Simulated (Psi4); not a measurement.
# CH2BrF (SMILES FCBr) at SVWN5/cc-pVDZ

What is the energy change on altering one bond length of CH2BrF at SVWN5/cc-pVDZ? Input form: a Python script.

The calculation is run with Psi4 1.11.

## (1) The molecule

CH2BrF has 5 atoms, charge 0, and is taken as a singlet. SMILES: `FCBr`. The coordinates come from a PBE0-D4/def2-TZVP relaxation.

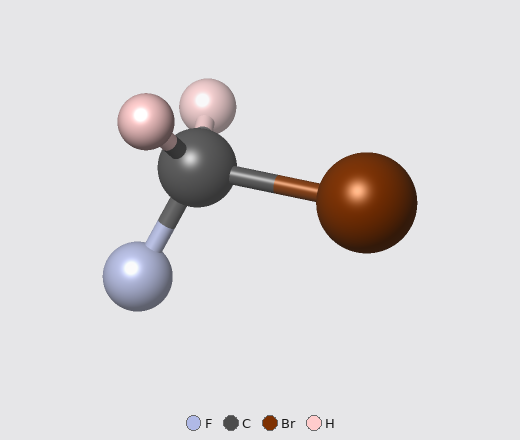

The structure, seen from a chosen angle (fluorine light blue, carbon dark grey, bromine brown, hydrogen pink).

## (2) Energy and gradient at SVWN5/cc-pVDZ

The input, ch2brf.xyz:

```xyz
5
CH2BrF
F      0.686900     1.170700     0.163000
C      0.150000    -0.066700     0.076600
Br    -1.544900    -0.012500    -0.855200
H      0.807700    -0.713600    -0.500400
H     -0.049700    -0.451500     1.074600
```

The input, job.py:

```python
import psi4

psi4.set_memory(1600000000)
psi4.set_num_threads(1)
psi4.set_output_file('ch2brf.out', False)

with open('ch2brf.xyz') as f:
    atoms = ''.join(f.readlines()[2:])
m = psi4.geometry('0 1\n' + atoms + 'symmetry c1')

options = {'basis': 'cc-pVDZ', 'puream': True, 'e_convergence': 1e-09, 'd_convergence': 1e-08, 'scf_type': 'pk', 'dft_radial_points': 99, 'dft_spherical_points': 590}
psi4.set_options(options)

result, w = psi4.gradient("scf", dft_functional={"name": "SVWN5", "x_functionals": {"LDA_X": {}}, "c_functionals": {"LDA_C_VWN": {}}}, return_wfn=True)
psi4.oeprop(w, "QUADRUPOLE", "WIBERG_LOWDIN_INDICES", "MULLIKEN_CHARGES")
print('gradient / Eh bohr^-1')
print(result.np.round(6))
print(f'energy = {w.energy():.10f} Eh')
```

Run with:

```sh
$ python job.py
```

ch2brf.out:

```text
[...]
  Running in c1 symmetry.
[...]
  Nuclear repulsion =  165.599950115926788
[...]
  Multiplicity = 1
[...]
  Nalpha       = 26
  Nbeta        = 26
[...]
    Number of basis functions: 65
[...]
   @RKS iter   1: -2708.51813731351967   -1.30136e+00   1.07237e-02 DIIS/ADIIS
[...]
   @RKS iter  11: -2708.71583220357206   -5.00222e-12   4.06406e-09 DIIS
[...]
    Orbital Energies [Eh]
    ---------------------
    Doubly Occupied:
       1A   -480.198290     2A    -61.740964     3A    -55.717326
       4A    -55.713467     5A    -55.713179     6A    -24.111933
       7A     -9.907762     8A     -8.387787     9A     -6.287298
      10A     -6.274243    11A     -6.273319    12A     -2.506792
      13A     -2.503579    14A     -2.502894    15A     -2.493187
      16A     -2.493176    17A     -1.122530    18A     -0.746667
      19A     -0.613972    20A     -0.475625    21A     -0.470154
      22A     -0.431707    23A     -0.321316    24A     -0.314894
      25A     -0.262395    26A     -0.249779
[...]
  @RKS Final Energy: -2708.71583220357206
   => Energetics <=
    Nuclear Repulsion Energy =            165.5999501159267879
    One-Electron Energy =               -4103.0693153341353536
    Two-Electron Energy =                1332.0923444740913055
    DFT Exchange-Correlation Energy =    -103.3388114594543623
    Empirical Dispersion Energy =           0.0000000000000000
    VV10 Nonlocal Energy =                  0.0000000000000000
    Total Energy =                      -2708.7158322035720630
[...]
  -Total Gradient:
     Atom            X                  Y                   Z
    ------   -----------------  -----------------  -----------------
       1        0.000929262246     0.001385702686     0.000277720300
       2        0.001235603618    -0.018236537254     0.003715585215
       3        0.001668385912     0.000731402205     0.000783557711
       4       -0.007680426517     0.009823899008     0.008208120212
       5        0.003859186860     0.006304377630    -0.012979916549
[...]
 Multipole Moments:
 ------------------------------------------------------------------------------------
     Multipole            Electronic (a.u.)      Nuclear  (a.u.)        Total (a.u.)
 ------------------------------------------------------------------------------------
 L = 1.  Multiply by 2.5417464519 to convert [e a0] to [Debye]
 Dipole X            :         -5.6263997            5.9625324            0.3361328
 Dipole Y            :          0.2944733           -0.8002815           -0.5058082
 Dipole Z            :         -3.1122400            3.3794080            0.2671680
 Magnitude           :                                                    0.6634802
 L = 2.  Multiply by 1.3450342976 to convert [e a0^2] to [Debye ang]
 Quadrupole XX       :       -191.3024661          170.1973391          -21.1051270
 Quadrupole XY       :        -54.8289420           53.0676521           -1.7612899
[...]
  Mulliken Charges: (a.u.)
   Center  Symbol    Alpha    Beta     Spin     Total
       1     F     4.56971  4.56971  0.00000 -0.13942
       2     C     2.99085  2.99085  0.00000  0.01829
       3    BR    17.54809 17.54809  0.00000 -0.09618
       4     H     0.44567  0.44567  0.00000  0.10866
       5     H     0.44567  0.44567  0.00000  0.10865
   Total alpha = 26.00000, Total beta = 26.00000, Total charge =  0.00000
  Wiberg Bond Indices using Orthogonal Lowdin Orbitals:
[...]
```

Standard output:

```text
gradient / Eh bohr^-1
[[ 0.000929  0.001386  0.000278]
 [ 0.001236 -0.018237  0.003716]
 [ 0.001668  0.000731  0.000784]
 [-0.00768   0.009824  0.008208]
 [ 0.003859  0.006304 -0.01298 ]]
energy = -2708.7158322036 Eh
```

Run time: 23 s. Hardware: 1 thread of AMD EPYC 9R45 (Zen 5), shared host; peak memory 0.58 GiB.

## (3) The distorted shape: a single-point energy at SVWN5/cc-pVDZ

The input, run.py:

```python
import psi4

psi4.set_memory('1600 MB')
psi4.set_num_threads(1)
psi4.set_output_file('output.dat', False)

m = psi4.geometry("""
0 1
F      0.67657298     2.82357775     0.85325103
C     -0.33802098     0.48523065     0.68997869
Br    -3.54091779     0.58765380    -1.07086811
H      1.52633179    -1.34850856    -0.94561895
H     -0.71539929    -0.24193597     2.57592536
units bohr
symmetry c1
no_reorient
no_com
""")

options = {'basis': 'cc-pVDZ', 'puream': True, 'e_convergence': 1e-09, 'd_convergence': 1e-08, 'scf_type': 'pk', 'dft_radial_points': 99, 'dft_spherical_points': 590}
psi4.set_options(options)

e_tot, wfn = psi4.energy("scf", dft_functional={"name": "SVWN5", "x_functionals": {"LDA_X": {}}, "c_functionals": {"LDA_C_VWN": {}}}, return_wfn=True)
print(f'total energy {e_tot:.8f} hartree = {e_tot * 27.211386:.5f} eV')
```

Run with:

```sh
$ python run.py
```

output.dat:

```text
[...]
  Running in c1 symmetry.
[...]
  Nuclear repulsion =  163.117488813358705
[...]
  Multiplicity = 1
[...]
  Nalpha       = 26
  Nbeta        = 26
[...]
    Number of basis functions: 65
[...]
   @RKS iter   1: -2708.44544393723481   -1.36267e+00   1.07140e-02 ADIIS/DIIS
[...]
   @RKS iter  12: -2708.65154044989549    2.72848e-12   4.12955e-09 DIIS
[...]
    Orbital Energies [Eh]
    ---------------------
    Doubly Occupied:
       1A   -480.204895     2A    -61.747449     3A    -55.723880
       4A    -55.719892     5A    -55.719705     6A    -24.128472
       7A     -9.940627     8A     -8.394177     9A     -6.293821
      10A     -6.280407    11A     -6.279804    12A     -2.513253
      13A     -2.509879    14A     -2.509425    15A     -2.499467
      16A     -2.499462    17A     -1.134523    18A     -0.747432
      19A     -0.602430    20A     -0.482540    21A     -0.441092
      22A     -0.431841    23A     -0.325366    24A     -0.303768
      25A     -0.266441    26A     -0.246559
[...]
  @RKS Final Energy: -2708.65154044989549
   => Energetics <=
    Nuclear Repulsion Energy =            163.1174888133587046
    One-Electron Energy =               -4097.8475243137236248
    Two-Electron Energy =                1329.2762192300815514
    DFT Exchange-Correlation Energy =    -103.1977241796121945
    Empirical Dispersion Energy =           0.0000000000000000
    VV10 Nonlocal Energy =                  0.0000000000000000
    Total Energy =                      -2708.6515404498954922
[...]
 Multipole Moments:
 ------------------------------------------------------------------------------------
     Multipole            Electronic (a.u.)      Nuclear  (a.u.)        Total (a.u.)
 ------------------------------------------------------------------------------------
 L = 1.  Multiply by 2.5417464519 to convert [e a0] to [Debye]
 Dipole X            :        119.2240574         -119.0601592            0.1638981
 Dipole Y            :        -47.6651289           47.3010221           -0.3641068
 Dipole Z            :         24.3421679          -24.0309460            0.3112219
 Magnitude           :                                                    0.5062563
[...]
```

On the terminal:

```text
total energy -2708.65154045 hartree = -73706.16261 eV
```

Run time: 9 s. Hardware: 1 thread of AMD EPYC 9R45 (Zen 5), shared host; peak memory 0.58 GiB.

## (4) Results

Level: SVWN5/cc-pVDZ.

```
                                                         quantity           value
                                        first shape: total energy  -2708.71583 Eh
                                       first shape: dipole moment          1.69 D
                                         first shape: HOMO energy        -6.80 eV
                                         first shape: LUMO energy        -1.07 eV
                                       first shape: HOMO–LUMO gap         5.72 eV
                            first shape: largest force on an atom      0.959 eV/Å
                                    distorted shape: total energy  -2708.65154 Eh
                                   distorted shape: dipole moment          1.29 D
                                     distorted shape: HOMO energy        -6.71 eV
                                     distorted shape: LUMO energy        -2.03 eV
                                   distorted shape: HOMO–LUMO gap         4.67 eV
energy change with the C2–H4 bond stretched from 1.088 to 1.632 Å        1.749 eV
```

With the C2–H4 bond stretched from 1.088 to 1.632 Å the energy rises by 1.75 eV (40 kcal/mol). The first shape isn't relaxed at this level, so the change isn't measured from a minimum. The largest force (first shape) is 0.96 eV/Å: the shape isn't a stationary point for this species at this level.
